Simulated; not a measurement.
# SiGeO (triplet): inputs that go wrong

2 inputs are run for SiGeO (triplet) as typed; the log has to tell whether the result can be used and what must change.

Computed with an electronic-structure code, Gaussian basis. Level: the settings change from run to run.

## 1. The system

The geometry is a PBE0/def2-TZVP stationary point (not a proven minimum) of the parent state, kept for this charge and spin. No spin-orbit coupling is included. The filled d shell of Ge counts as core when cores are frozen.

3 atoms, charge 0, spin multiplicity 3.

Atoms are counted from 1 here; the program's logs count them from 0.

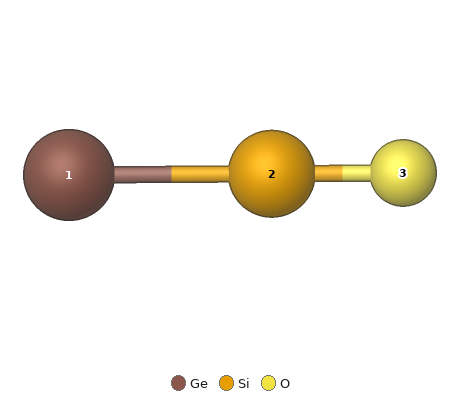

The geometry (germanium brown, silicon amber, oxygen yellow); atoms are numbered from 1 in the order of the file.

## 2. Attempt 1

File in.yaml:

```yaml
crystal:
  periodic: [false, false, false]
  atoms:
    - {symbol: Ge, position_ang: [0.000000, 0.000000, 2.066200]}
    - {symbol: Si, position_ang: [0.000000, 0.000000, -0.274500]}
    - {symbol: O, position_ang: [0.000000, 0.000000, -1.791700]}
basis:
  gaussian: {orbitals: cc-pVDZ}
magnetization: {spin_polarized: true, initial_magnetization: 3}
hamiltonian: {xc: hf}
output: {orbitals: {seedname: orbitals}}
```

Started as:

```bash
$ dft run in.yaml --threads 1 --pin off --events-out ev --progress --plain --max-ram 2393MiB
```

Standard output:

```text
Error: a molecule whose nuclei and cores have a total charge of 54 cannot have a net charge of 0 together with 3 unpaired electrons
```

It took 0.03 s on 1 thread of Arm Neoverse V1, shared host.

Diagnosis: The run was refused. The number of unpaired electrons doesn't fit the electron count. Fix: make charge and initial_magnetization agree.

## 3. Attempt 2

File in.yaml:

```yaml
crystal:
  periodic: [false, false, false]
  atoms:
    - {symbol: Ge, position_ang: [0.000000, 0.000000, 2.066200]}
    - {symbol: Si, position_ang: [0.000000, 0.000000, -0.274500]}
    - {symbol: O, position_ang: [0.000000, 0.000000, -1.791700]}
basis:
  gaussian: {orbitals: cc-pVDZ}
magnetization: {spin_polarized: true, initial_magnetization: 3}
correlation: {method: ccsd_t, electrons: valence}
accuracy: high
output: {forces: true}
```

The command is unchanged.

Standard output:

```text
Error: a molecule whose nuclei and cores have a total charge of 54 cannot have a net charge of 0 together with 3 unpaired electrons
```

Wall time 0.03 s (1 thread of Arm Neoverse V1, shared host).

Diagnosis: The run was refused. The number of unpaired electrons doesn't fit the electron count. Cure: make charge and initial_magnetization agree.

## 4. Summary

```csv
attempt,level,ended,cause,time
1,HF/cc-pVDZ,refused,the number of unpaired electrons doesn't fit the electron count,0.03 s
2,CCSD(T) on UHF/cc-pVDZ,refused,the number of unpaired electrons doesn't fit the electron count,0.03 s
```

2 refused.
